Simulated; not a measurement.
# Vibrational modes of TiTe₂

TiTe₂ in the cubic space group Fm3̄m. Drawn are two of the zone-centre modes. The arrows give direction and relative size of each atom's displacement. Modes computed with r²SCAN by linear response (a plane-wave cutoff of 500 eV and 12 × 12 × 12 k-points), at the computed lattice constants.

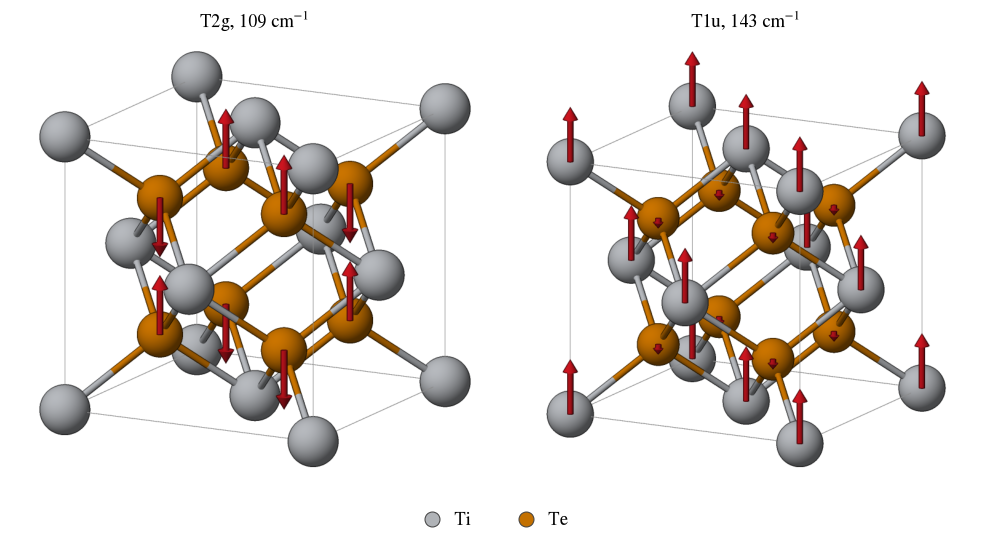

- The T2g mode at 109 cm⁻¹ is threefold, so the motion can also point elsewhere; in it the Ti atom stays at rest and the Te atoms move.
- The T1u mode at 143 cm⁻¹ is threefold, so the motion can also point elsewhere; in it Ti has 84 % of the kinetic energy.

The structure was drawn up for calculations; no measured crystal of this kind stands behind it.

Cost of the run (DFPT phonons, r2SCAN, TiTe2, 3 atoms, k-mesh 12×12×12, cutoff 500 eV): 6.3 min of wall time on 4 threads of Arm Neoverse N1, shared host.
